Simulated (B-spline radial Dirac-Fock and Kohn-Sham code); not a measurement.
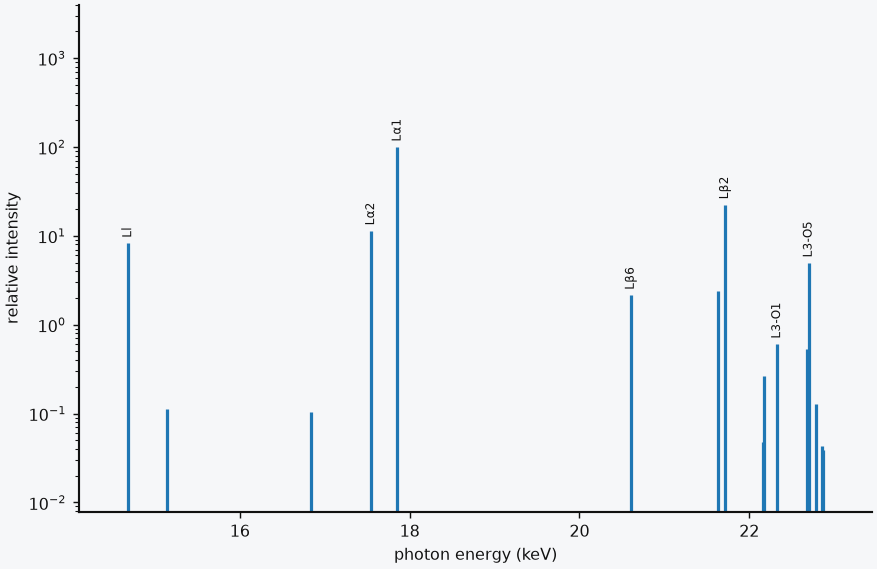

Fig. 1. X-ray emission lines that fill an L3 (2p3/2) hole, as sticks, on a logarithmic intensity axis. Multiplet splitting by the open shell is left out. The figure is for Rf⁺, configuration [Rn] 5f14 6d1 7s2. Computed with a radial B-spline solver: independent-particle rates on relativistic LDA orbitals of the hole state (multipoles to L = 3), energies from Dirac–Fock ΔSCF.

Describe what the figure shows.

The strongest line is L3-M5 (Lα1) at 17.856 keV with 65.1 % of the photons, then L3-N5 (Lβ2) at 21.711 keV (15 %), L3-M4 (Lα2) at 17.543 keV (7.4 %), L3-M1 (Ll) at 14.679 keV (5.4 %), L3-O5 at 22.698 keV (3.2 %). The hole has a width of 11.6 eV and a fluorescence yield of 0.544.
